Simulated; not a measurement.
Al47MgN48: geometry relaxation (part 1 of 3)

The run: geometry relaxation of Al47MgN48 (defect cell, 96 atoms in the cell). Method and program: DFT, PBEsol, PAW, plane waves.

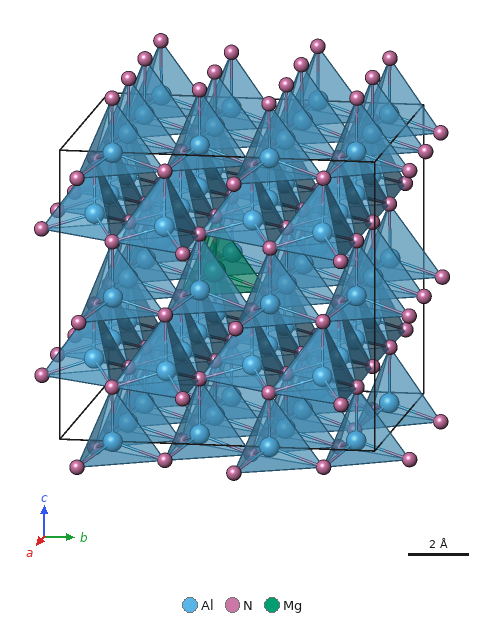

Figure 1. The structure as given in the input (polyhedral view of the cell of the calculation, seen slightly off an axis; polyhedra are completed across the faces of the cell).

## Input
```yaml
crystal:
  lattice:
    - [9.341448, 0.000000, 0.000000]
    - [0.000000, 10.786575, 0.000000]
    - [0.000000, 0.000000, 9.967057]
  atoms:
    - { symbol: Al, position: [0.166885, 0.085149, 0.248308] }
    - { symbol: Al, position: [0.165746, 0.083937, 0.749724] }
    - { symbol: Al, position: [0.997188, 0.337449, 0.249970] }
    - { symbol: Al, position: [0.999639, 0.331454, 0.749468] }
    - { symbol: Al, position: [0.499788, 0.084986, 0.249076] }
    - { symbol: Al, position: [0.502828, 0.080290, 0.750864] }
    - { symbol: Al, position: [0.335339, 0.333454, 0.248718] }
    - { symbol: Al, position: [0.332915, 0.335517, 0.751425] }
    - { symbol: Al, position: [0.165768, 0.584129, 0.250378] }
    - { symbol: Al, position: [0.165999, 0.584495, 0.744761] }
    - { symbol: Al, position: [0.999490, 0.833727, 0.250751] }
    - { symbol: Al, position: [0.999589, 0.833764, 0.749539] }
    - { symbol: Al, position: [0.831916, 0.082461, 0.249373] }
    - { symbol: Al, position: [0.834825, 0.084736, 0.751226] }
    - { symbol: Al, position: [0.664098, 0.336093, 0.250147] }
    - { symbol: Al, position: [0.666853, 0.330542, 0.747737] }
    - { symbol: Al, position: [0.502114, 0.583160, 0.249284] }
    - { symbol: Al, position: [0.498683, 0.583748, 0.752452] }
    - { symbol: Al, position: [0.333104, 0.833431, 0.246716] }
    - { symbol: Al, position: [0.332402, 0.833939, 0.748181] }
    - { symbol: Al, position: [0.833730, 0.585229, 0.247633] }
    - { symbol: Al, position: [0.829971, 0.586021, 0.748547] }
    - { symbol: Al, position: [0.663532, 0.834893, 0.251126] }
    - { symbol: Al, position: [0.669177, 0.833236, 0.750363] }
    - { symbol: Al, position: [0.996575, 0.168268, 0.496431] }
    - { symbol: Al, position: [0.001129, 0.167783, 0.998530] }
    - { symbol: Al, position: [0.332720, 0.169355, 0.496907] }
    - { symbol: Al, position: [0.331466, 0.165003, 0.996523] }
    - { symbol: Al, position: [0.168057, 0.419335, 0.497817] }
    - { symbol: Al, position: [0.160224, 0.414967, 0.996750] }
    - { symbol: Al, position: [0.999794, 0.667817, 0.494738] }
    - { symbol: Al, position: [0.996368, 0.665029, 0.999636] }
    - { symbol: Al, position: [0.664285, 0.165187, 0.496119] }
    - { symbol: Al, position: [0.667165, 0.164480, 0.997999] }
    - { symbol: Al, position: [0.500331, 0.414726, 0.999451] }
    - { symbol: Al, position: [0.334406, 0.670664, 0.501006] }
    - { symbol: Al, position: [0.335841, 0.668144, 0.997698] }
    - { symbol: Al, position: [0.168304, 0.920190, 0.497807] }
    - { symbol: Al, position: [0.163544, 0.916193, 0.996569] }
    - { symbol: Al, position: [0.835098, 0.419029, 0.499727] }
    - { symbol: Al, position: [0.833017, 0.417911, 0.001002] }
    - { symbol: Al, position: [0.669558, 0.668988, 0.498359] }
    - { symbol: Al, position: [0.671178, 0.665742, 0.998309] }
    - { symbol: Al, position: [0.499530, 0.917539, 0.497204] }
    - { symbol: Al, position: [0.498827, 0.914167, 0.995705] }
    - { symbol: Al, position: [0.834207, 0.916540, 0.500458] }
    - { symbol: Al, position: [0.835347, 0.915609, 0.999722] }
    - { symbol: N, position: [0.999696, 0.165994, 0.186745] }
    - { symbol: N, position: [0.998381, 0.166185, 0.689788] }
    - { symbol: N, position: [0.330431, 0.166566, 0.189997] }
    - { symbol: N, position: [0.330340, 0.166105, 0.688071] }
    - { symbol: N, position: [0.164864, 0.415621, 0.189711] }
    - { symbol: N, position: [0.165398, 0.416138, 0.690912] }
    - { symbol: N, position: [0.999788, 0.664264, 0.187948] }
    - { symbol: N, position: [0.998984, 0.667301, 0.688445] }
    - { symbol: N, position: [0.662810, 0.166355, 0.188034] }
    - { symbol: N, position: [0.667034, 0.168315, 0.691878] }
    - { symbol: N, position: [0.503628, 0.415105, 0.188779] }
    - { symbol: N, position: [0.499946, 0.415686, 0.688904], spin: 0.2 }
    - { symbol: N, position: [0.333275, 0.663516, 0.190711] }
    - { symbol: N, position: [0.332082, 0.667403, 0.687902] }
    - { symbol: N, position: [0.165597, 0.918887, 0.189980] }
    - { symbol: N, position: [0.170725, 0.918065, 0.686627] }
    - { symbol: N, position: [0.834079, 0.417837, 0.193090] }
    - { symbol: N, position: [0.833622, 0.416739, 0.693912] }
    - { symbol: N, position: [0.664157, 0.667567, 0.186616] }
    - { symbol: N, position: [0.665321, 0.666604, 0.692403] }
    - { symbol: N, position: [0.502772, 0.916110, 0.190364] }
    - { symbol: N, position: [0.501947, 0.915879, 0.689368] }
    - { symbol: N, position: [0.832843, 0.917757, 0.184503] }
    - { symbol: N, position: [0.837039, 0.916871, 0.691963] }
    - { symbol: N, position: [0.163842, 0.085227, 0.439369] }
    - { symbol: N, position: [0.165782, 0.080347, 0.938888] }
    - { symbol: N, position: [0.999625, 0.334898, 0.443354] }
    - { symbol: N, position: [0.995228, 0.332852, 0.939469] }
    - { symbol: N, position: [0.500839, 0.079276, 0.439283] }
    - { symbol: N, position: [0.498161, 0.083932, 0.940244] }
    - { symbol: N, position: [0.330445, 0.333925, 0.439251], spin: 0.2 }
    - { symbol: N, position: [0.333875, 0.330835, 0.942367] }
    - { symbol: N, position: [0.166391, 0.584449, 0.439728] }
    - { symbol: N, position: [0.169564, 0.579146, 0.939982] }
    - { symbol: N, position: [0.001385, 0.835535, 0.441214] }
    - { symbol: N, position: [0.999766, 0.837613, 0.937331] }
    - { symbol: N, position: [0.833626, 0.083664, 0.437618] }
    - { symbol: N, position: [0.829472, 0.084387, 0.940018] }
    - { symbol: N, position: [0.668928, 0.332573, 0.441744], spin: 0.2 }
    - { symbol: N, position: [0.666333, 0.333270, 0.943221] }
    - { symbol: N, position: [0.499705, 0.582261, 0.437191], spin: 0.2 }
    - { symbol: N, position: [0.497464, 0.587540, 0.940228] }
    - { symbol: N, position: [0.332821, 0.833530, 0.439532] }
    - { symbol: N, position: [0.333297, 0.833080, 0.933496] }
    - { symbol: N, position: [0.835340, 0.583276, 0.438158] }
    - { symbol: N, position: [0.831877, 0.582010, 0.937612] }
    - { symbol: N, position: [0.664055, 0.833252, 0.441459] }
    - { symbol: N, position: [0.665019, 0.833791, 0.941437] }
    - { symbol: Mg, position: [0.500558, 0.414102, 0.499158], spin: 0.2 }
  symmetry: { detect: false }
kpoints:
  mp_grid: { grid: [1, 1, 1], shift: [0.25, 0.25, 0.25] }
hamiltonian:
  xc: pbesol
magnetization:
  spin_polarized: true
scf:
  occupations: { method: fermi_dirac, width: 0.01 }
relax:
  f_tol: 0.03
  max_steps: 80
  escape_saddle: false
  adjacent_minimum: "off"
output:
  forces: true
  eigenvalues: true
  populations: true
```

Command:
```bash
dft run in.yaml --threads 8 --pin off --max-ram 17100MiB --runs-dir r --events-out ev --progress --plain
```

## The program's output
```
Pseudopotentials: kind: paw
Functional definition: PBEsol
  exchange = pbesol_x
  correlation = pbesol_c
Crystal: 96 atoms, lattice volume = 1004.303 Å³
Basis set: ecut = 420 eV, 19611 PW (Γ), exchange–correlation on 128×150×144 points (8 copies of the dense FFT grid, shifted against one another)
Bands: 292, of which v1, the nominal top of the filled ones, is band 196 counted from 1 (195 counted from 0)
Symmetry: 1 space group operations
k-points: 1
Non-local potential: Al, projectors of the file, l = 0: 2, l = 1: 2, l = 2: 1
Non-local potential: N, projectors of the file, l = 0: 2, l = 1: 2, l = 2: 1
Non-local potential: Mg, projectors of the file, l = 0: 3, l = 1: 2, l = 2: 1
PAW form: soft (Blöchl's): semilocal exchange-correlation on the pseudo side does not see the compensation charge
PAW frozen core: Al, regenerated for the run's functional, and the local potential with it (the file was generated under x = pbe(κ = 0.804, μ = 0.2195149727645171), c = pbe(β = 0.06672455060314922))
PAW frozen core: N, regenerated for the run's functional, and the local potential with it (the file was generated under x = pbe(κ = 0.804, μ = 0.2195149727645171), c = pbe(β = 0.06672455060314922))
PAW frozen core: Mg, regenerated for the run's functional, and the local potential with it (the file was generated under x = pbe(κ = 0.804, μ = 0.2195149727645171), c = pbe(β = 0.06672455060314922))
PAW one-centre angular grid: Al, 110 points (default); XC on 64 Gauss nodes
PAW one-centre angular grid: N, 110 points (default); XC on 64 Gauss nodes
PAW one-centre angular grid: Mg, 110 points (default); XC on 64 Gauss nodes
Initial density: superposition of atomic densities (chi_scale 0.1, normalization cell, long waves kept (reshape's long-wave potential 0.26 eV rms))
Starting moments: Σ|m| = 1 μB on 5 of 96 sites
Initial wavefunctions: pseudopotential atomic-orbital guess
Functional: x = pbesol(κ = 0.804, μ = 0.12345679012345678), c = pbesol(β = 0.046)
SCF iter   1: F=—  HF=-44933.304645 eV  |F-HF|=—  |Δ(HF+E_count)|=         —  Δρ=6.58e-2 (↑6.39e-2 ↓6.58e-2)  dr2=2.13e2  dr2_m=1.54e-1  M=0.076 μB ∫|m|=0.231 μB  β_m=0.30  ethr=3.10e-3  ⟨swp⟩=6.0  Hψ=2518  notcnv=0  defer=46
preconditioner: auto → Kerker (q_TF=auto, 2.331 Å⁻¹)  [metal: Δε(μ)=0.003 eV  Ē_g=14.091 eV  σ=0.010 eV  W_gap=0.08  n_scr=224 (ndim 8)  ℏωp=22.9 eV  f_vac=0.000  D(μ)=50.12/eV (n_scr^D=474)]
spin=Collinear: Kerker preconditioning applied to the charge; magnetization (m = ρ↑ − ρ↓) channel mixes plain (no charge-response kernel on spin).
SCF iter   2: F=—  HF=-44890.513306 eV  |F-HF|=—  |Δ(HF+E_count)|=    4.28e1  Δρ=3.73e-2 (↑3.60e-2 ↓3.73e-2)  dr2=7.36e1  dr2_m=7.71e-2  M=0.146 μB ∫|m|=0.258 μB  β_m=0.30  ethr=3.10e-3  ⟨swp⟩=2.0  Hψ=1056  notcnv=0  defer=184
SCF iter   3: F=—  HF=-44870.483753 eV  |F-HF|=—  |Δ(HF+E_count)|=    2.00e1  Δρ=1.79e-2 (↑1.77e-2 ↓1.79e-2)  dr2=9.43e0  dr2_m=3.76e-2  M=0.357 μB ∫|m|=0.424 μB  β_m=0.30  ethr=3.10e-3  ⟨swp⟩=4.0  Hψ=808  notcnv=0  defer=184
SCF iter   4: F=—  HF=-44868.432336 eV  |F-HF|=—  |Δ(HF+E_count)|=    2.05e0  Δρ=3.67e-3 (↑3.24e-3 ↓3.67e-3)  dr2=9.66e-1  dr2_m=2.13e-2  M=0.707 μB ∫|m|=0.737 μB  β_m=0.30  ethr=2.41e-3  ⟨swp⟩=3.0  Hψ=700  notcnv=0  defer=174
SCF iter   5: F=—  HF=-44868.397270 eV  |F-HF|=—  |Δ(HF+E_count)|=   3.51e-2  Δρ=2.83e-3 (↑2.66e-3 ↓2.83e-3)  dr2=5.45e-1  dr2_m=1.51e-2  M=0.899 μB ∫|m|=0.924 μB  β_m=0.30  ethr=2.47e-4  ⟨swp⟩=3.0  Hψ=430  notcnv=0  defer=174
SCF iter   6: F=—  HF=-44868.331023 eV  |F-HF|=—  |Δ(HF+E_count)|=   6.62e-2  Δρ=1.47e-3 (↑1.41e-3 ↓1.47e-3)  dr2=1.57e-1  dr2_m=1.15e-2  M=0.983 μB ∫|m|=1.011 μB  β_m=0.30  ethr=1.39e-4  ⟨swp⟩=4.0  Hψ=836  notcnv=0  defer=174
SCF iter   7: F=—  HF=-44868.317336 eV  |F-HF|=—  |Δ(HF+E_count)|=   1.37e-2  Δρ=1.35e-3 (↑1.35e-3 ↓1.31e-3)  dr2=5.12e-2  dr2_m=1.02e-2  M=0.997 μB ∫|m|=1.034 μB  β_m=0.30  ethr=4.02e-5  ⟨swp⟩=4.0  Hψ=444  notcnv=0  defer=174
SCF iter   8: F=—  HF=-44868.312544 eV  |F-HF|=—  |Δ(HF+E_count)|=   4.79e-3  Δρ=1.14e-3 (↑9.84e-4 ↓1.14e-3)  dr2=2.71e-2  dr2_m=7.80e-3  M=1.000 μB ∫|m|=1.046 μB  β_m=0.30  ethr=1.31e-5  ⟨swp⟩=4.0  Hψ=828  notcnv=0  defer=174
SCF iter   9: F=—  HF=-44868.312364 eV  |F-HF|=—  |Δ(HF+E_count)|=   1.80e-4  Δρ=9.28e-4 (↑7.73e-4 ↓9.28e-4)  dr2=1.49e-2  dr2_m=5.17e-3  M=1.000 μB ∫|m|=1.054 μB  β_m=0.30  ethr=6.94e-6  ⟨swp⟩=2.0  Hψ=690  notcnv=0  defer=174
Mixer restart at iter 9: flushing history
spin-set hold released at iteration 9 (site moments contracting): the magnetisation degrees of freedom join the quasi-Newton model from the next iteration; the mixer history was flushed
SCF iter  10: F=—  HF=-44868.313699 eV  |F-HF|=—  |Δ(HF+E_count)|=   1.34e-3  Δρ=6.82e-4 (↑5.88e-4 ↓6.82e-4)  dr2=1.08e-2  dr2_m=2.98e-3  M=1.000 μB ∫|m|=1.060 μB  β_m=0.49  ethr=3.81e-6  ⟨swp⟩=1.5  Hψ=412  notcnv=0  defer=174
SCF iter  11: F=—  HF=-44868.314886 eV  |F-HF|=—  |Δ(HF+E_count)|=   1.19e-3  Δρ=5.43e-4 (↑3.76e-4 ↓5.43e-4)  dr2=8.04e-3  dr2_m=1.44e-3  M=1.000 μB ∫|m|=1.068 μB  β_m=0.64  ethr=2.76e-6  ⟨swp⟩=1.5  Hψ=557  notcnv=0  defer=174
SCF iter  12: F=—  HF=-44868.315020 eV  |F-HF|=—  |Δ(HF+E_count)|=   1.34e-4  Δρ=3.04e-4 (↑1.05e-4 ↓3.04e-4)  dr2=4.00e-3  dr2_m=1.66e-4  M=1.000 μB ∫|m|=1.083 μB  β_m=0.66  ethr=2.06e-6  ⟨swp⟩=3.0  Hψ=733  notcnv=0  defer=174
SCF iter  13: F=—  HF=-44868.314747 eV  |F-HF|=—  |Δ(HF+E_count)|=   2.73e-4  Δρ=3.32e-4 (↑8.34e-5 ↓3.32e-4)  dr2=3.33e-3  dr2_m=2.34e-4  M=1.000 μB ∫|m|=1.086 μB  β_m=0.60  ethr=1.02e-6  ⟨swp⟩=2.0  Hψ=702  notcnv=0  defer=174
SCF iter  14: F=—  HF=-44868.314519 eV  |F-HF|=—  |Δ(HF+E_count)|=   2.29e-4  Δρ=1.50e-4 (↑6.21e-5 ↓1.50e-4)  dr2=1.24e-3  dr2_m=4.76e-5  M=1.000 μB ∫|m|=1.085 μB  β_m=0.56  ethr=8.52e-7  ⟨swp⟩=2.0  Hψ=586  notcnv=0  defer=174
SCF iter  15: F=—  HF=-44868.314373 eV  |F-HF|=—  |Δ(HF+E_count)|=   1.45e-4  Δρ=1.06e-4 (↑3.49e-5 ↓1.06e-4)  dr2=4.89e-4  dr2_m=2.86e-5  M=1.000 μB ∫|m|=1.085 μB  β_m=0.63  ethr=3.18e-7  ⟨swp⟩=2.0  Hψ=417  notcnv=0  defer=174
SCF iter  16: F=—  HF=-44868.314314 eV  |F-HF|=—  |Δ(HF+E_count)|=   5.91e-5  Δρ=5.51e-5 (↑2.01e-5 ↓5.51e-5)  dr2=1.67e-4  dr2_m=6.92e-6  M=1.000 μB ∫|m|=1.085 μB  β_m=0.65  ethr=1.25e-7  ⟨swp⟩=2.5  Hψ=704  notcnv=0  defer=174
SCF iter  17: F=—  HF=-44868.314294 eV  |F-HF|=—  |Δ(HF+E_count)|=   2.00e-5  Δρ=2.43e-5 (↑1.19e-5 ↓2.43e-5)  dr2=2.34e-5  dr2_m=1.18e-6  M=1.000 μB ∫|m|=1.084 μB  β_m=0.81  ethr=4.27e-8  ⟨swp⟩=2.0  Hψ=559  notcnv=0  defer=174
SCF iter  18: F=—  HF=-44868.314291 eV  |F-HF|=—  |Δ(HF+E_count)|=   2.80e-6  Δρ=1.69e-5 (↑7.48e-6 ↓1.69e-5)  dr2=1.00e-5  dr2_m=6.41e-7  M=1.000 μB ∫|m|=1.084 μB  β_m=0.91  ethr=5.75e-9  ⟨swp⟩=16.0  Hψ=3755  notcnv=0
SCF iter  19: F=—  HF=-44868.314291 eV  |F-HF|=—  |Δ(HF+E_count)|=   8.66e-7  Δρ=1.85e-5 (↑3.75e-6 ↓1.85e-5)  dr2=6.12e-6  dr2_m=7.29e-7  M=1.000 μB ∫|m|=1.084 μB  β_m=0.81  ethr=2.56e-9  ⟨swp⟩=3.0  Hψ=1274  notcnv=0
SCF iter  20: F=—  HF=-44868.314290 eV  |F-HF|=—  |Δ(HF+E_count)|=   1.87e-7  Δρ=1.59e-5 (↑2.66e-6 ↓1.59e-5)  dr2=4.88e-6  dr2_m=4.92e-7  M=1.000 μB ∫|m|=1.084 μB  β_m=0.58  ethr=1.57e-9  ⟨swp⟩=3.5  Hψ=1035  notcnv=0
relax step   1: F+E_penalty+E_count = -44868.31428982 eV  Δ(F+E_penalty+E_count) = +0.000e0 eV  max|allowed force component| = 3.162e0 eV/Å  Δτ_max = 0.0000 Å  (21 SCF iters, dr2 threshold 2.25e-5 eV, accepted)
Initial density: handed on by an earlier stage of this run
Starting moments: Σ|m| = 1 μB on 5 of 96 sites; this step starts from the density that it was given
Initial wavefunctions: those handed on with the density
preconditioner: auto → Resta (q_TF=auto, 2.331 Å⁻¹)  ε∞=4.1  [insulator: Δε(μ)=0.060 eV  Ē_g=13.015 eV  σ=0.010 eV  W_gap=0.91  n_scr=224 (ndim 8)  ℏωp=22.9 eV  f_vac=0.000  D(μ)=8.93/eV (n_scr^D=30)  ε∞_Penn≈4.1]
spin=Collinear: Resta preconditioning applied to the charge; magnetization (m = ρ↑ − ρ↓) channel mixes plain (no charge-response kernel on spin).
relax step   2: F+E_penalty+E_count = -44869.48483298 eV  Δ(F+E_penalty+E_count) = -1.171e0 eV  max|allowed force component| = 1.649e0 eV/Å  Δτ_max = 0.0685 Å  (9 SCF iters, dr2 threshold 1.00e-4 eV, accepted)
preconditioner: auto → Resta (q_TF=auto, 2.331 Å⁻¹)  ε∞=4.1  [insulator: Δε(μ)=0.261 eV  Ē_g=13.016 eV  σ=0.010 eV  W_gap=1.00  n_scr=224 (ndim 8)  ℏωp=22.9 eV  f_vac=0.000  D(μ)=0.00/eV (n_scr^D=0)  ε∞_Penn≈4.1]
spin=Collinear: Resta preconditioning applied to the charge; magnetization (m = ρ↑ − ρ↓) channel mixes plain (no charge-response kernel on spin).
relax step   3: F+E_penalty+E_count = -44869.93018740 eV  Δ(F+E_penalty+E_count) = -4.454e-1 eV  max|allowed force component| = 8.331e-1 eV/Å  Δτ_max = 0.2000 Å  (8 SCF iters, dr2 threshold 1.00e-4 eV, accepted)
preconditioner: auto → Resta (q_TF=auto, 2.331 Å⁻¹)  ε∞=4.1  [insulator: Δε(μ)=0.076 eV  Ē_g=13.012 eV  σ=0.010 eV  W_gap=0.96  n_scr=224 (ndim 8)  ℏωp=22.9 eV  f_vac=0.000  D(μ)=4.61/eV (n_scr^D=14)  ε∞_Penn≈4.1]
spin=Collinear: Resta preconditioning applied to the charge; magnetization (m = ρ↑ − ρ↓) channel mixes plain (no charge-response kernel on spin).
relax step   4: F+E_penalty+E_count = -44870.01927177 eV  Δ(F+E_penalty+E_count) = -8.908e-2 eV  max|allowed force component| = 1.186e-1 eV/Å  Δτ_max = 0.1640 Å  (9 SCF iters, dr2 threshold 1.00e-4 eV, accepted)
preconditioner: auto → Resta (q_TF=auto, 2.331 Å⁻¹)  ε∞=4.1  [insulator: Δε(μ)=0.120 eV  Ē_g=13.011 eV  σ=0.010 eV  W_gap=0.99  n_scr=224 (ndim 8)  ℏωp=22.9 eV  f_vac=0.000  D(μ)=0.50/eV (n_scr^D=0)  ε∞_Penn≈4.1]
spin=Collinear: Resta preconditioning applied to the charge; magnetization (m = ρ↑ − ρ↓) channel mixes plain (no charge-response kernel on spin).
```

Run time: a run of the PBEsol relaxation behind this (96 atoms in its input) took 18 s of wall time on one NVIDIA GB300 GPU, with 8 threads of Arm Neoverse V2. The host was shared with other jobs. The program was a development build.
